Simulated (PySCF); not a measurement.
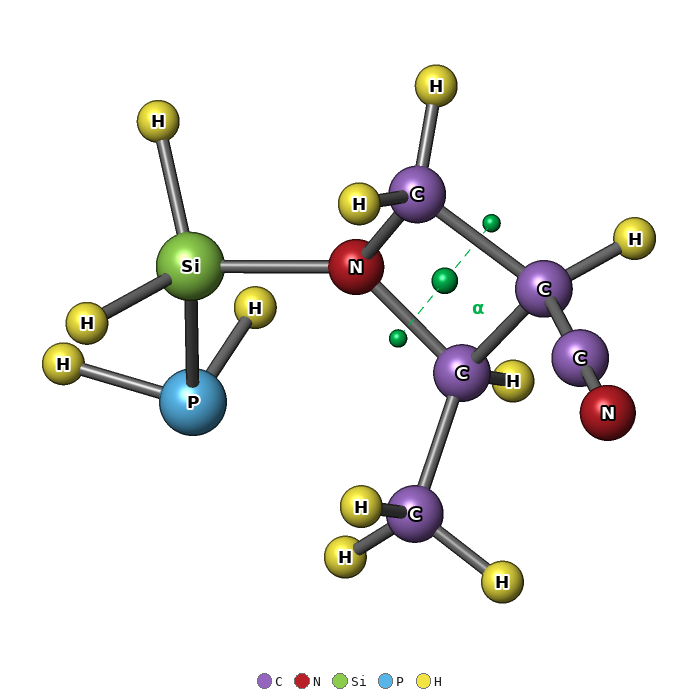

The small points mark where nucleus-independent chemical shifts (NICS) were computed: at the centre of each lettered ring and 1 Å above and below it. Computed geometry: GFN2-xTB optimisation. No frequency run is at hand to confirm it as a minimum. Properties computed with GIAO PBE0/pcSseg-1 NMR shielding, non-relativistic, gas phase (PySCF 2.14.0).

Give NICS(0), NICS(1) and the out-of-plane component NICS(1)zz for each ring (means of the two sides).

```csv
ring,members,NICS(0),NICS(1),NICS(1)zz
α,C3N,−2.0,0.4,4.1
```

Values in ppm.

The geometry is semi-empirical. Around P, Si such bond lengths and angles can be off by a tenth of an ångström or more and by several degrees, and values that hang on the shape move with them.

Run time: the PBE0/pcSseg-1 NMR shielding run behind this (20 atoms in its input) needed 85 s of wall time on one thread of Arm Neoverse N1, with a peak memory of 0.93 GiB. The host was shared with other jobs.
